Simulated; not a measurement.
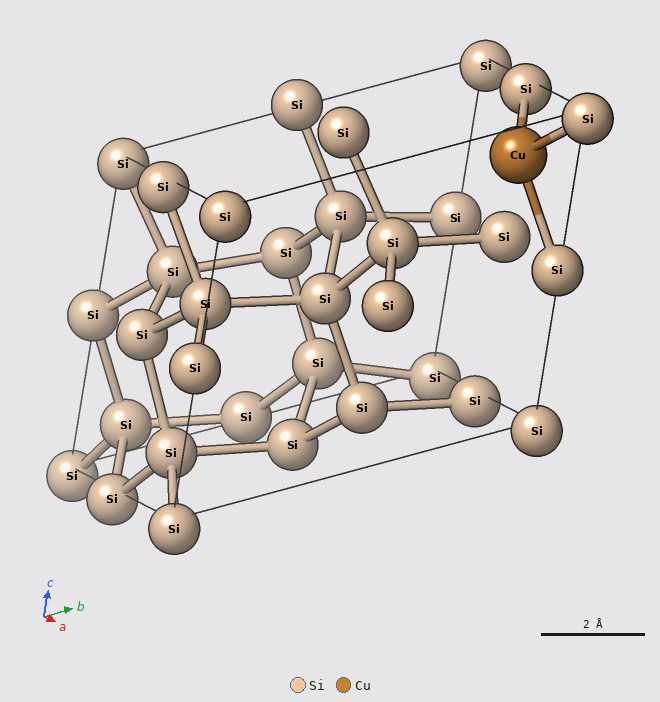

*The starting structure (ball-and-stick view of the cell of the calculation, seen slightly off an axis). An atom can appear more than once, as a periodic image.*

Molecular dynamics of CuSi₁₆ (part 1 of 5)

The run: molecular dynamics of CuSi₁₆ (defect cell, 17 atoms in the cell). Method and program: DFT PBE-D3(BJ), scalar-relativistic, plane waves, PAW, PAW set soft_1, spin-polarised.

It belongs to a series of runs on one base structure; here: dynamics from the last frame of the run before.

Input
```yaml
accuracy: low
crystal:
  lattice:
    - [0.0, 5.43, 5.43]
    - [5.43, 0.0, 5.43]
    - [5.43, 5.43, 0.0]
  atoms:
    - { symbol: Si, position: [0.00434045, 0.00801552, -0.03165098] }
    - { symbol: Si, position: [0.1169078, 0.10254783, 0.12159428] }
    - { symbol: Si, position: [0.03067667, -0.01606605, 0.49448461] }
    - { symbol: Si, position: [0.13327537, 0.16055372, 0.59684227] }
    - { symbol: Si, position: [0.03897297, 0.47033966, 0.01752303] }
    - { symbol: Si, position: [0.11167448, 0.63006949, 0.15167235] }
    - { symbol: Si, position: [0.00359866, 0.51963366, 0.52189156] }
    - { symbol: Si, position: [0.17424833, 0.60594026, 0.64092246] }
    - { symbol: Si, position: [0.50442713, -0.02517102, -0.01130337] }
    - { symbol: Si, position: [0.63319503, 0.08240002, 0.12532366] }
    - { symbol: Si, position: [0.48676477, -0.01144454, 0.50829053] }
    - { symbol: Si, position: [0.67192418, 0.09824575, 0.60452466] }
    - { symbol: Si, position: [0.5125527, 0.46666939, 0.01063671] }
    - { symbol: Si, position: [0.65662151, 0.60392138, 0.11056873] }
    - { symbol: Si, position: [0.55492299, 0.47768468, 0.48275985] }
    - { symbol: Si, position: [0.63616826, 0.62144182, 0.62825079] }
    - { symbol: Cu, position: [0.87480942, 0.86651553, 0.87487438], spin: 1.0 }
magnetization:
  spin_polarized: true
basis:
  ecutwfc: 420.0
kpoints:
  mp_grid: { grid: [2, 2, 2] }
hamiltonian:
  xc: pbe
  dispersion: d3bj
  pseudopotentials: { kind: paw, paw: { folder: soft_1 } }
scf:
  occupations: { method: fermi_dirac, width: 0.02 }
  lower_state_search: "off"
md:
  timestep: 2
  n_steps: 170
  ensemble: nve
  temperature: 840.0
  initial_velocities: maxwell_boltzmann
  seed: 299741
```

Hardware: 2 threads of Arm Neoverse N1, 24 GiB of memory available, shared host.

Command:
```bash
dft run input.yaml --threads 2 --pin off --max-ram 5120MiB --backend cpu --events-out ev --progress --plain --runs-dir out
```

Output
```
Warning: md: disabling space-group detection — thermal motion breaks the input geometry's symmetry, so no spatial operation reduces the k-mesh or symmetrises the density; time reversal is kept, so that k and −k are solved as one point where they differ and the mesh holds both, and exact exchange and, on two spinor components, a DFT+U term hold to it where the run has them: on two components no moment then forms, and a state that bears one, which a typed moment (crystal.atoms[].spin; refused beside efield: under a hybrid functional) reaches, can lie lower, under hf by electronvolts; crystal.symmetry.detect: false (a key that needs symmetry detection or time reversal refuses this as the deck is read) with time_reversal: false beside it drops time reversal too
Engine: dft, aarch64-unknown-linux-gnu
Pseudopotentials: kind: paw
Pseudopotential: Si, paw, valence charge 4, recommended cutoff 420 eV (normal), [file]
Pseudopotential: Cu, paw, valence charge 19, recommended cutoff 420 eV (normal), [file]
Functional definition: PBE
  parameter kappa = 0.804
  parameter beta = 0.06672455060314922
  exchange = pbe_x(kappa = kappa, mu = beta*pi^2/3)
  correlation = pbe_c(beta = beta)
Crystal: 17 atoms, lattice volume = 320.206 Å³
Basis set: ecut = 420 eV, 6231 PW (Γ), exchange–correlation on 108×108×108 points (8 copies of the dense FFT grid, shifted against one another)
Bands: 59, of which v1, the nominal top of the filled ones, is band 42 counted from 1 (41 counted from 0)
Symmetry: 1 space group operations
k-points: 8
Non-local potential: Si, projectors of the file, l = 0: 2, l = 1: 2, l = 2: 1
Non-local potential: Cu, projectors of the file, l = 0: 3, l = 1: 2, l = 2: 3, l = 3: 1
PAW form: soft (Blöchl's): semilocal exchange-correlation on the pseudo side does not see the compensation charge
PAW one-centre angular grid: Si, 110 points (default); XC on 64 Gauss nodes
PAW one-centre angular grid: Cu, 590 points (default); XC on 64 Gauss nodes
Initial density: superposition of atomic densities (chi_scale 0.1, normalization cell)
Starting moments: Σ|m| = 1 μB on 1 of 17 sites
Initial wavefunctions: pseudopotential atomic-orbital guess
Functional: x = pbe(κ = 0.804, μ = 0.2195149727645171), c = pbe(β = 0.06672455060314922)
SCF iter   1: F=—  HF=-16803.762017 eV  |F-HF|=—  |Δ(HF+E_count)|=         —  Δρ=8.01e-2 (↑8.01e-2 ↓5.98e-2)  dr2=5.18e1  dr2_m=3.45e-1  M=0.456 μB ∫|m|=0.875 μB  β_m=0.30  ethr=3.10e-3  ⟨swp⟩=10.1  Hψ=5366  notcnv=0  defer=6
preconditioner: auto → Kerker (q_TF=auto, 2.179 Å⁻¹)  [metal: Δε(μ)=0.033 eV  Ē_g=7.633 eV  σ=0.020 eV  W_gap=0.39  n_scr=58 (ndim 8)  ℏωp=18.0 eV  f_vac=0.000  D(μ)=7.70/eV (n_scr^D=58)]
spin=Collinear: Kerker preconditioning applied to the charge; magnetization (m = ρ↑ − ρ↓) channel mixes plain (no charge-response kernel on spin).
SCF iter   2: F=—  HF=-16803.235157 eV  |F-HF|=—  |Δ(HF+E_count)|=   5.27e-1  Δρ=6.12e-2 (↑2.22e-2 ↓6.12e-2)  dr2=1.28e1  dr2_m=1.65e0  M=0.173 μB ∫|m|=0.182 μB  β_m=0.30  ethr=3.10e-3  ⟨swp⟩=4.0  Hψ=2880  notcnv=0  defer=153
SCF iter   3: F=—  HF=-16800.303134 eV  |F-HF|=—  |Δ(HF+E_count)|=    2.93e0  Δρ=2.73e-2 (↑1.74e-2 ↓2.73e-2)  dr2=3.23e0  dr2_m=7.35e-1  M=0.170 μB ∫|m|=0.202 μB  β_m=0.30  ethr=3.10e-3  ⟨swp⟩=2.3  Hψ=1881  notcnv=0  defer=156
SCF iter   4: F=—  HF=-16800.686337 eV  |F-HF|=—  |Δ(HF+E_count)|=   3.83e-1  Δρ=3.92e-2 (↑3.92e-2 ↓2.06e-2)  dr2=7.61e0  dr2_m=2.61e-1  M=0.235 μB ∫|m|=0.286 μB  β_m=0.30  ethr=3.10e-3  ⟨swp⟩=3.0  Hψ=1983  notcnv=0  defer=156
SCF iter   5: F=—  HF=-16799.722059 eV  |F-HF|=—  |Δ(HF+E_count)|=   9.64e-1  Δρ=1.90e-2 (↑2.04e-3 ↓1.90e-2)  dr2=9.05e-1  dr2_m=2.73e-1  M=0.156 μB ∫|m|=0.168 μB  β_m=0.30  ethr=3.10e-3  ⟨swp⟩=2.6  Hψ=1764  notcnv=0  defer=156
SCF iter   6: F=—  HF=-16799.638959 eV  |F-HF|=—  |Δ(HF+E_count)|=   8.31e-2  Δρ=1.00e-2 (↑4.09e-3 ↓1.00e-2)  dr2=1.36e-1  dr2_m=1.41e-1  M=0.146 μB ∫|m|=0.159 μB  β_m=0.30  ethr=1.09e-3  ⟨swp⟩=2.0  Hψ=1207  notcnv=0  defer=156
SCF iter   7: F=—  HF=-16799.640936 eV  |F-HF|=—  |Δ(HF+E_count)|=   1.98e-3  Δρ=7.25e-3 (↑7.25e-3 ↓2.99e-3)  dr2=3.46e-2  dr2_m=7.56e-2  M=0.138 μB ∫|m|=0.150 μB  β_m=0.30  ethr=1.64e-4  ⟨swp⟩=2.3  Hψ=1292  notcnv=0  defer=156
Mixer restart at iter 7: flushing history
spin-set hold released at iteration 7 (site moments contracting): the magnetisation degrees of freedom join the quasi-Newton model from the next iteration; the mixer history was flushed
SCF iter   8: F=—  HF=-16799.648875 eV  |F-HF|=—  |Δ(HF+E_count)|=   7.94e-3  Δρ=4.92e-3 (↑4.92e-3 ↓2.77e-3)  dr2=9.31e-3  dr2_m=4.30e-2  M=0.130 μB ∫|m|=0.140 μB  β_m=0.65  ethr=4.17e-5  ⟨swp⟩=1.9  Hψ=1239  notcnv=0  defer=156
SCF iter   9: F=—  HF=-16799.677144 eV  |F-HF|=—  |Δ(HF+E_count)|=   2.83e-2  Δρ=4.18e-3 (↑4.18e-3 ↓3.51e-3)  dr2=1.25e-1  dr2_m=3.30e-4  M=0.112 μB ∫|m|=0.117 μB  β_m=0.45  ethr=1.12e-5  ⟨swp⟩=2.5  Hψ=1629  notcnv=0  defer=156
SCF iter  10: F=—  HF=-16799.654334 eV  |F-HF|=—  |Δ(HF+E_count)|=   2.28e-2  Δρ=2.03e-4 (↑2.03e-4 ↓1.86e-4)  dr2=1.39e-4  dr2_m=8.98e-6  M=0.107 μB ∫|m|=0.112 μB  β_m=0.58  ethr=1.12e-5  ⟨swp⟩=2.2  Hψ=1691  notcnv=0  defer=156
SCF iter  11: F=—  HF=-16799.654916 eV  |F-HF|=—  |Δ(HF+E_count)|=   5.83e-4  Δρ=2.79e-4 (↑1.03e-4 ↓2.79e-4)  dr2=2.44e-4  dr2_m=2.71e-5  M=0.108 μB ∫|m|=0.112 μB  β_m=0.79  ethr=1.67e-7  ⟨swp⟩=2.1  Hψ=1647  notcnv=0  defer=156
SCF iter  12: F=—  HF=-16799.655074 eV  |F-HF|=—  |Δ(HF+E_count)|=   1.58e-4  Δρ=1.47e-4 (↑3.53e-5 ↓1.47e-4)  dr2=8.96e-5  dr2_m=1.06e-5  M=0.106 μB ∫|m|=0.110 μB  β_m=0.74  ethr=1.67e-7  ⟨swp⟩=2.0  Hψ=1454  notcnv=0  defer=156
SCF iter  13: F=—  HF=-16799.655055 eV  |F-HF|=—  |Δ(HF+E_count)|=   1.91e-5  Δρ=9.15e-6 (↑9.15e-6 ↓9.15e-6)  dr2=1.53e-6  dr2_m=1.01e-7  M=0.104 μB ∫|m|=0.109 μB  β_m=0.87  ethr=1.08e-7  ⟨swp⟩=2.0  Hψ=1278  notcnv=0  defer=156
SCF iter  14: F=—  HF=-16799.655057 eV  |F-HF|=—  |Δ(HF+E_count)|=   1.65e-6  Δρ=5.42e-6 (↑4.36e-6 ↓5.42e-6)  dr2=1.74e-7  dr2_m=5.32e-8  M=0.102 μB ∫|m|=0.106 μB  β_m=0.94  ethr=1.84e-9  ⟨swp⟩=2.1  Hψ=1394  notcnv=0  defer=156
iter 15 did not close the SCF: its close was put off for a magnetic moment that had not settled (scf_convergence_deferred on its scf_iter line)
SCF iter  15: F=-16799.655057 eV  HF=-16799.655057 eV  |F-HF|=1.17e-7  |Δ(HF+E_count)|=   5.28e-7  Δρ=3.91e-6 (↑3.86e-6 ↓3.91e-6)  dr2=1.39e-8  dr2_m=4.33e-8  M=0.100 μB ∫|m|=0.104 μB  β_m=0.97  ethr=1.20e-10  ⟨swp⟩=4.3  Hψ=2935  notcnv=0
iter 16 did not close the SCF: its close was put off for a magnetic moment that had not settled (scf_convergence_deferred on its scf_iter line)
SCF iter  16: F=-16799.655058 eV  HF=-16799.655058 eV  |F-HF|=9.55e-8  |Δ(HF+E_count)|=   4.64e-7  Δρ=3.59e-6 (↑3.56e-6 ↓3.59e-6)  dr2=7.11e-9  dr2_m=3.64e-8  M=0.097 μB ∫|m|=0.101 μB  β_m=0.98  ethr=1.68e-11  ⟨swp⟩=1.6  Hψ=3185  notcnv=0
iter 17 did not close the SCF: its close was put off for a magnetic moment that had not settled (scf_convergence_deferred on its scf_iter line)
SCF iter  17: F=-16799.655059 eV  HF=-16799.655059 eV  |F-HF|=6.28e-8  |Δ(HF+E_count)|=   8.48e-7  Δρ=3.12e-6 (↑3.12e-6 ↓2.76e-6)  dr2=7.61e-9  dr2_m=2.43e-8  M=0.091 μB ∫|m|=0.095 μB  β_m=0.99  ethr=8.57e-12  ⟨swp⟩=1.4  Hψ=3511  notcnv=0
iter 18 did not close the SCF: its close was put off for a magnetic moment that had not settled (scf_convergence_deferred on its scf_iter line)
SCF iter  18: F=-16799.655059 eV  HF=-16799.655059 eV  |F-HF|=3.37e-8  |Δ(HF+E_count)|=   7.84e-7  Δρ=2.92e-6 (↑2.20e-6 ↓2.92e-6)  dr2=1.22e-8  dr2_m=1.57e-8  M=0.084 μB ∫|m|=0.088 μB  β_m=1.00  ethr=8.57e-12  ⟨swp⟩=1.2  Hψ=3554  notcnv=0
iter 19 did not close the SCF: its close was put off for a magnetic moment that had not settled (scf_convergence_deferred on its scf_iter line)
SCF iter  19: F=-16799.655060 eV  HF=-16799.655060 eV  |F-HF|=6.62e-9  |Δ(HF+E_count)|=   1.19e-6  Δρ=1.59e-6 (↑1.41e-6 ↓1.59e-6)  dr2=1.16e-8  dr2_m=5.01e-9  M=0.067 μB ∫|m|=0.069 μB  β_m=1.00  ethr=8.57e-12  ⟨swp⟩=1.8  Hψ=3817  notcnv=0
iter 20 did not close the SCF: its close was put off for a magnetic moment that had not settled (scf_convergence_deferred on its scf_iter line)
SCF iter  20: F=-16799.655061 eV  HF=-16799.655061 eV  |F-HF|=8.03e-9  |Δ(HF+E_count)|=   1.79e-7  Δρ=1.25e-6 (↑9.91e-7 ↓1.25e-6)  dr2=2.86e-9  dr2_m=3.46e-9  M=0.062 μB ∫|m|=0.065 μB  β_m=1.00  ethr=8.57e-12  ⟨swp⟩=1.1  Hψ=3401  notcnv=0
iter 21 did not close the SCF: its close was put off for a magnetic moment that had not settled (scf_convergence_deferred on its scf_iter line)
SCF iter  21: F=-16799.655061 eV  HF=-16799.655061 eV  |F-HF|=1.58e-9  |Δ(HF+E_count)|=   3.09e-7  Δρ=1.00e-6 (↑7.25e-7 ↓1.00e-6)  dr2=5.62e-9  dr2_m=1.34e-9  M=0.050 μB ∫|m|=0.052 μB  β_m=1.00  ethr=3.45e-12  ⟨swp⟩=1.0  Hψ=3769  notcnv=0
iter 22 did not close the SCF: its close was put off for a magnetic moment that had not settled (scf_convergence_deferred on its scf_iter line)
SCF iter  22: F=-16799.655061 eV  HF=-16799.655061 eV  |F-HF|=1.04e-9  |Δ(HF+E_count)|=   9.18e-8  Δρ=6.89e-7 (↑4.34e-7 ↓6.89e-7)  dr2=2.65e-9  dr2_m=4.29e-10  M=0.043 μB ∫|m|=0.045 μB  β_m=1.00  ethr=3.45e-12  ⟨swp⟩=1.0  Hψ=3677  notcnv=0
SCF iter  23: F=-16799.655061 eV  HF=-16799.655061 eV  |F-HF|=1.43e-9  |Δ(HF+E_count)|=   4.42e-8  Δρ=4.44e-7 (↑4.44e-7 ↓3.61e-7)  dr2=1.54e-9  dr2_m=4.19e-11  M=0.036 μB ∫|m|=0.038 μB  ethr=3.19e-12  ⟨swp⟩=1.0  Hψ=3688  notcnv=0
[...]
  greatest PAW one-centre occupation: 1.000 electrons in one spin orbital (limit 2), on the Cu atom at site 16 (counted from 0), in its partial waves of l = 0
md step     0: t =     0.00 fs  T =   840.0 K  F+E_penalty+E_count = -16799.65506110 eV  E_kin = 1.737254 eV  conserved = -16797.91780672 eV  (23 SCF iters)
Initial density: handed on by an earlier stage of this run
Starting moments: Σ|m| = 1 μB on 1 of 17 sites; this step starts from the density that it was given
Initial wavefunctions: those handed on with the density
preconditioner: auto → Kerker (q_TF=auto, 2.179 Å⁻¹)  [metal: Δε(μ)=0.009 eV  Ē_g=7.782 eV  σ=0.020 eV  W_gap=0.12  n_scr=58 (ndim 8)  ℏωp=18.0 eV  f_vac=0.000  D(μ)=12.34/eV (n_scr^D=112)]
spin=Collinear: Kerker preconditioning applied to the charge; magnetization (m = ρ↑ − ρ↓) channel mixes plain (no charge-response kernel on spin).
the starting moments were not kept: the SCF closed with an absolute magnetisation of 1.3e-3 μB, where they sum to 1 μB in size (1 site). That is at most 0.1 of that sum. Measured as dr2_m measures the in/out step, that magnetisation stands 3.6e-8 eV from none, at or under the dr2_threshold of 1.0e-7 eV: it is no larger than a step whose dr2_m would equal this threshold.
The SCF converged. Along the directions that its mixing steps explored, a Ritz value of the dielectric operator 1 − χ₀K read negative at each of the last 4 readings (its real part and the size of its imaginary part sum to between -0.25 and -0.011).
md step     1: t =     2.00 fs  T =   810.0 K  F+E_penalty+E_count = -16799.59270678 eV  E_kin = 1.675163 eV  conserved = -16797.91754355 eV  (19 SCF iters)
[... from here on the SCF iterations and repeated set-up lines of each step are left out, up to the last step ...]
md step     2: t =     4.00 fs  T =   766.0 K  F+E_penalty+E_count = -16799.50115795 eV  E_kin = 1.584171 eV  conserved = -16797.91698722 eV  (8 SCF iters)
md step     3: t =     6.00 fs  T =   712.4 K  F+E_penalty+E_count = -16799.38958229 eV  E_kin = 1.473369 eV  conserved = -16797.91621288 eV  (8 SCF iters)
md step     4: t =     8.00 fs  T =   655.2 K  F+E_penalty+E_count = -16799.27043999 eV  E_kin = 1.355102 eV  conserved = -16797.91533791 eV  (8 SCF iters)
md step     5: t =    10.00 fs  T =   601.1 K  F+E_penalty+E_count = -16799.15760879 eV  E_kin = 1.243089 eV  conserved = -16797.91452002 eV  (7 SCF iters)
md step     6: t =    12.00 fs  T =   556.1 K  F+E_penalty+E_count = -16799.06397092 eV  E_kin = 1.150066 eV  conserved = -16797.91390449 eV  (7 SCF iters)
md step     7: t =    14.00 fs  T =   524.9 K  F+E_penalty+E_count = -16798.99922096 eV  E_kin = 1.085645 eV  conserved = -16797.91357636 eV  (8 SCF iters)
md step     8: t =    16.00 fs  T =   510.1 K  F+E_penalty+E_count = -16798.96853902 eV  E_kin = 1.054984 eV  conserved = -16797.91355529 eV  (7 SCF iters)
md step     9: t =    18.00 fs  T =   511.8 K  F+E_penalty+E_count = -16798.97221904 eV  E_kin = 1.058410 eV  conserved = -16797.91380873 eV  (8 SCF iters)
md step    10: t =    20.00 fs  T =   527.9 K  F+E_penalty+E_count = -16799.00612072 eV  E_kin = 1.091848 eV  conserved = -16797.91427237 eV  (8 SCF iters)
md step    11: t =    22.00 fs  T =   555.0 K  F+E_penalty+E_count = -16799.06265430 eV  E_kin = 1.147787 eV  conserved = -16797.91486762 eV  (7 SCF iters)
md step    12: t =    24.00 fs  T =   588.2 K  F+E_penalty+E_count = -16799.13200732 eV  E_kin = 1.216495 eV  conserved = -16797.91551222 eV  (7 SCF iters)
md step    13: t =    26.00 fs  T =   622.5 K  F+E_penalty+E_count = -16799.20349376 eV  E_kin = 1.287374 eV  conserved = -16797.91611951 eV  (7 SCF iters)
md step    14: t =    28.00 fs  T =   652.9 K  F+E_penalty+E_count = -16799.26696358 eV  E_kin = 1.350353 eV  conserved = -16797.91661067 eV  (7 SCF iters)
md step    15: t =    30.00 fs  T =   675.6 K  F+E_penalty+E_count = -16799.31408423 eV  E_kin = 1.397156 eV  conserved = -16797.91692813 eV  (7 SCF iters)
md step    16: t =    32.00 fs  T =   687.7 K  F+E_penalty+E_count = -16799.33930424 eV  E_kin = 1.422262 eV  conserved = -16797.91704261 eV  (8 SCF iters)
md step    17: t =    34.00 fs  T =   688.2 K  F+E_penalty+E_count = -16799.34034803 eV  E_kin = 1.423381 eV  conserved = -16797.91696729 eV  (8 SCF iters)
md step    18: t =    36.00 fs  T =   677.6 K  F+E_penalty+E_count = -16799.31805107 eV  E_kin = 1.401301 eV  conserved = -16797.91674963 eV  (7 SCF iters)
md step    19: t =    38.00 fs  T =   657.2 K  F+E_penalty+E_count = -16799.27568513 eV  E_kin = 1.359245 eV  conserved = -16797.91644039 eV  (8 SCF iters)
```
